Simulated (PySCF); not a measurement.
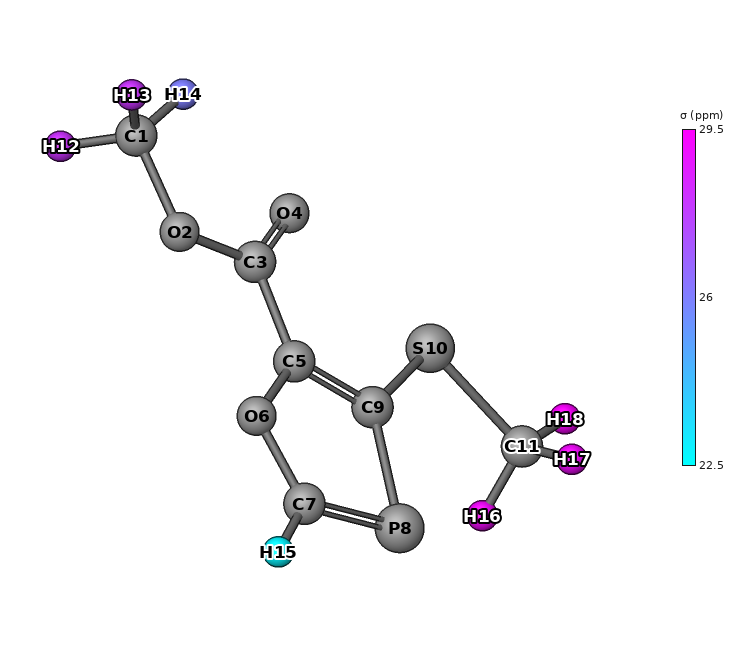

Atoms are coloured by their isotropic NMR shieldings (H only, the others grey). The geometry was computed by an optimisation with GFN2-xTB. No frequency run is at hand to confirm it as a minimum. Level of theory: GIAO PBE0/pcSseg-1 NMR shielding, non-relativistic, gas phase (PySCF 2.14.0).

Question: Which H atom is the most shielded (lowest chemical shift)?

Answer: H18 (29.37 ppm).

Question: Which H atom is the least shielded (highest chemical shift)?

Answer: H15 (22.80 ppm).

Question: How wide is the range of H shifts?

Answer: 6.57 ppm.

List the isotropic NMR shieldings of the H atoms.

| atom | σ (ppm) |
| --- | --- |
| H12 | 28.10 |
| H13 | 28.03 |
| H14 | 25.99 |
| H15 | 22.80 |
| H16 | 29.20 |
| H17 | 29.20 |
| H18 | 29.37 |

The geometry is semi-empirical. Around P such bond lengths and angles can be off by a tenth of an ångström or more and by several degrees, and values that hang on the shape move with them.

The PBE0/pcSseg-1 NMR shielding run behind this (18 atoms in its input) took 3.1 min on one thread (processor not recorded).
